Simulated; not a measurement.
CH₅ClGeO

```xyz
9

O    -1.3639    0.8339   -0.9854
Ge    0.7589    0.8521   -0.2340
C     0.1799   -0.8535    0.8122
Cl   -0.6400   -2.0313   -0.3462
H    -1.2908    1.0591   -1.9336
H     0.3445    1.8110    1.0059
H    -1.4964   -0.1547   -0.9869
H    -0.5541   -0.6833    1.6223
H     1.0551   -1.3937    1.2256
```

Theory: RKS revPBE-D4/def2-SVP.

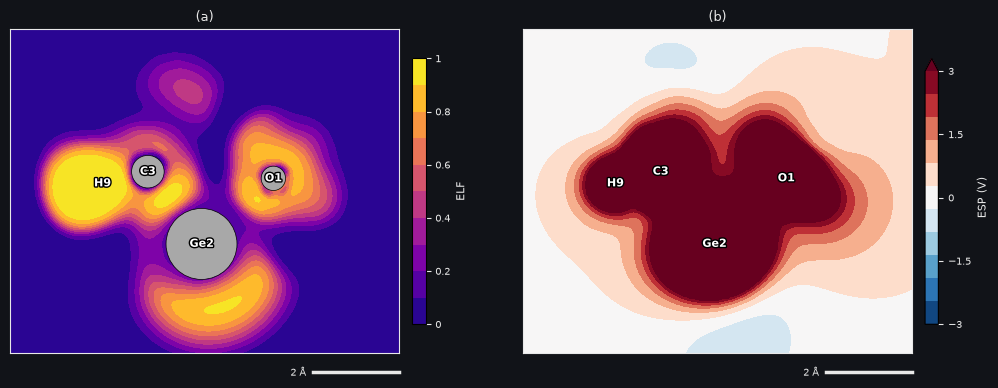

Figure 1. (a) ELF; (b) molecular electrostatic potential on the plane of atoms O1, Ge2 and C3. Grey discs cover the atomic cores in the ELF map.

> What do the fields say about this system?

Atoms in the plane: O, Ge, C and H. C–Ge (2.08 Å): the ELF peaks at about 0.95 in the valence shell of C, 0.7 Å from its nucleus, and is about 0.70 at the midpoint. Ge–O (2.25 Å): the ELF peaks at about 0.90 in the valence shell of O, 0.6 Å from its nucleus, and is about 0.25 at the midpoint. C–H (1.11 Å): the ELF climbs to about 1 towards the hydrogen, as it does in any bond to H; a covalent bond by its length. The ELF also peaks beside O1, away from the bonds: lone-pair regions. Outside the dense part of the molecule the potential is most negative (−0.5 V) near H6, which lies off the plane.

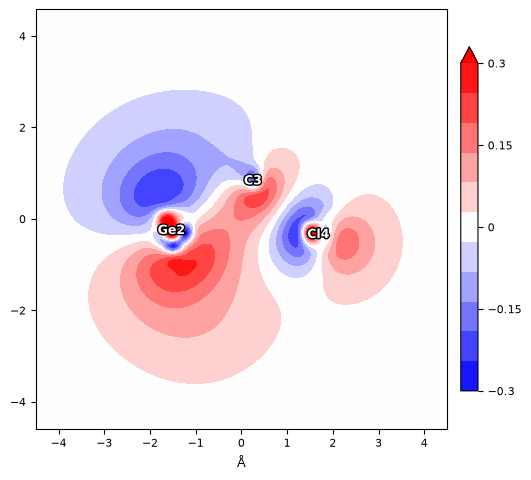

Figure 2. One frontier orbital on the plane of atoms Ge2, C3 and Cl4 (values in Å⁻³ᐟ²; the overall sign is arbitrary).

> Which orbital is it: HOMO or LUMO?

The LUMO, at −1.75 eV. Its weight (Hirshfeld) is mainly on Ge2 (about 65 %), O1 (about 10 %) and C3 (about 5 %).

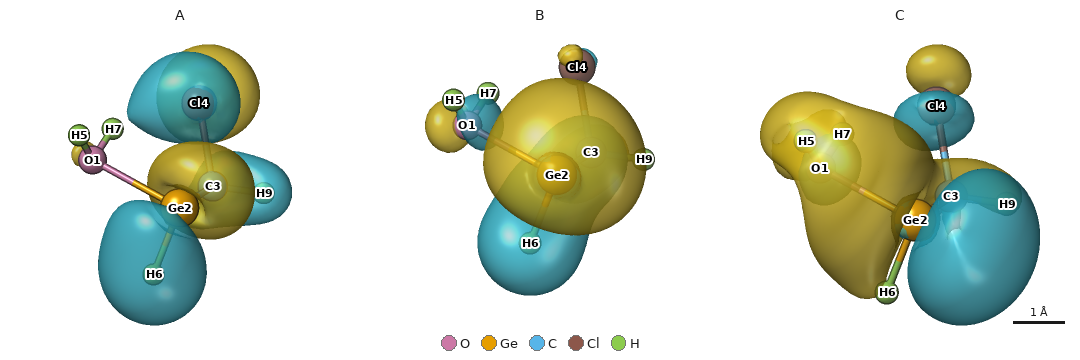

Figure 3. Three frontier orbitals at ±0.08 Å⁻³ᐟ² (yellow and cyan are the two phases), in no order.

> Which picture is the HOMO−1, the HOMO and the LUMO?

A is the HOMO−1 (−6.30 eV). By Hirshfeld shares it lies mainly on Cl4 (about 35 %), Ge2 (about 25 %), C3 (about 20 %) and H6 (about 15 %). B is the HOMO (−5.00 eV). It lies mainly on Ge2 (about 65 %), H6 (about 15 %) and C3 (about 10 %). C is the LUMO (−1.75 eV). By Hirshfeld shares it lies mainly on Ge2 (about 65 %), O1 (about 10 %) and C3 (about 5 %).

> What is the HOMO–LUMO gap?

3.25 eV between the orbital energies.

Timing: the revPBE-D4/def2-SVP relaxation behind this (9 atoms in its input) took 47 s of wall time on 2 threads of Arm Neoverse N1, with a peak memory of 0.15 GiB. Command: `dft run input.yaml --threads 2 --pin off --max-ram 3072MiB --backend cpu --events-out ev --progress --plain --runs-dir out`. The host was shared, so the time is rough. The program was a development build.
